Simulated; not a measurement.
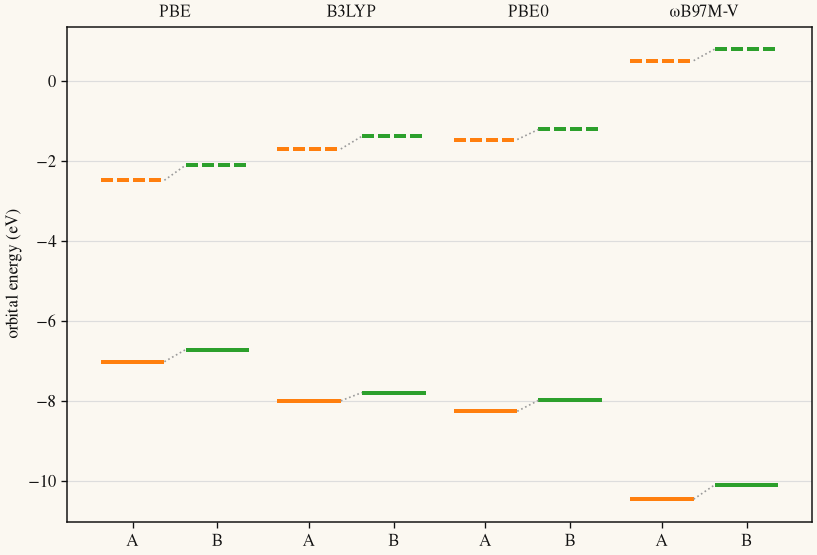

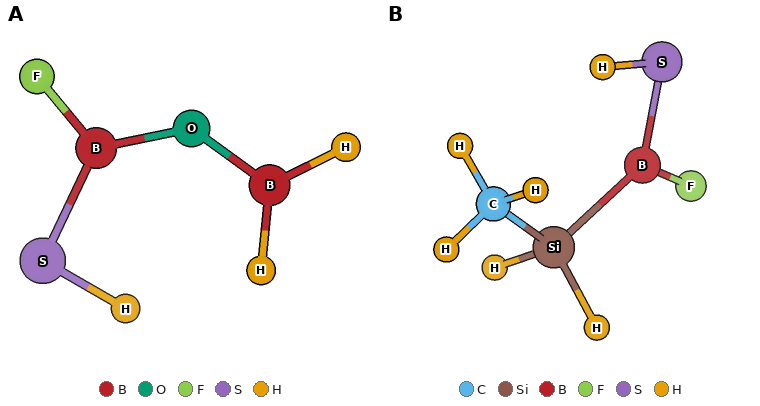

One change: A, B₂H₃SOF (SMILES BOB(F)S), becomes B, CH₆BFSSi (SMILES C[SiH2]B(F)S). BH₂O (bound through O) on B is replaced by CH₅Si (bound through Si). HOMO (solid) and LUMO (dashed) computed in def2-TZVPP at PBE0-D4/def2-TZVP geometries, both minima by their frequencies, gas phase. Empty levels above zero depend strongly on the basis.

### What does the change do to HOMO and LUMO?

PBE: the HOMO rises by 0.30 eV, the LUMO rises by 0.38 eV, and the separation goes from 4.54 to 4.61 eV. B3LYP: the HOMO rises by 0.21 eV, the LUMO rises by 0.32 eV, and the separation goes from 6.30 to 6.41 eV. PBE0: the HOMO rises by 0.27 eV, the LUMO rises by 0.25 eV, and the separation goes from 6.80 to 6.78 eV. ωB97M-V: the HOMO rises by 0.36 eV, the LUMO rises by 0.29 eV, and the separation goes from 10.97 to 10.90 eV.

### Do the functionals agree on the effect?

They agree on the direction for both levels; the HOMO shift lies between 0.21 and 0.36 eV and the LUMO shift between 0.25 and 0.38 eV, while the separations themselves differ by up to 6.4 eV between functionals.

Known limits of this run: one conformer of each flexible molecule.
